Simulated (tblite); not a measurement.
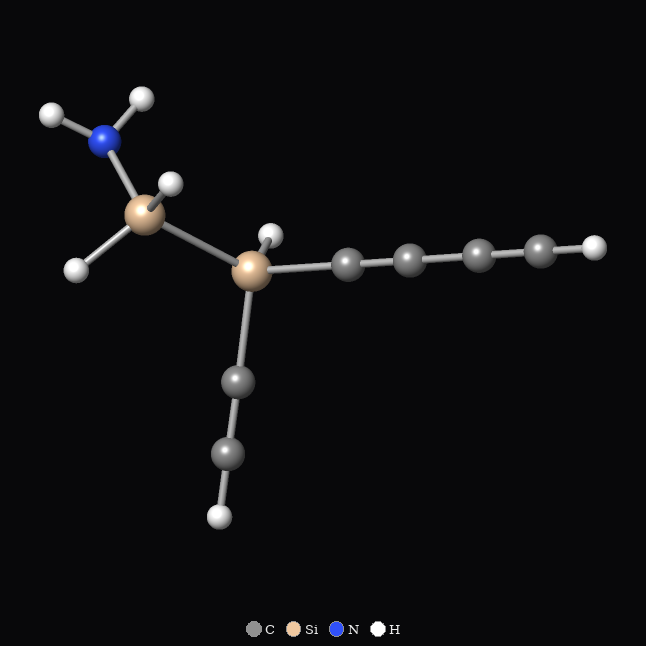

The picture comes from a calculation with tblite.

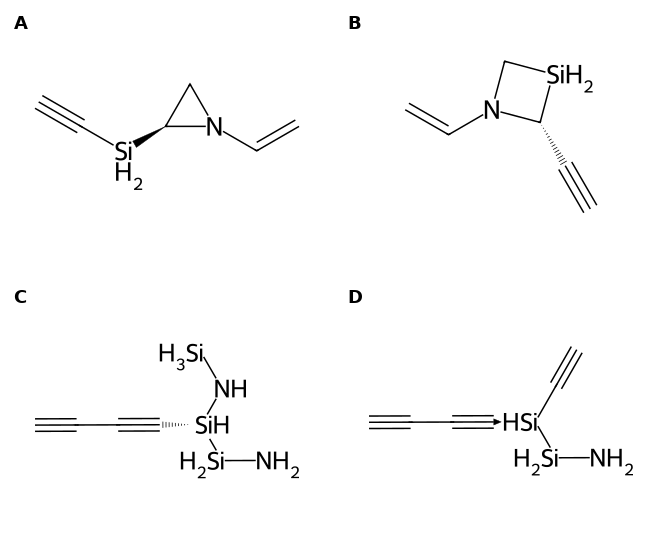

> Which structural formula matches the 3D model?

D, `C#CC#C[Si@@H](C#C)[SiH2]N`.

Cost: 4 timed runs behind this (inputs of 16 to 19 atoms) took 1 to 1.9 s of wall time each, on one thread of Arm Neoverse N1. The hosts were shared, so the times are rough.
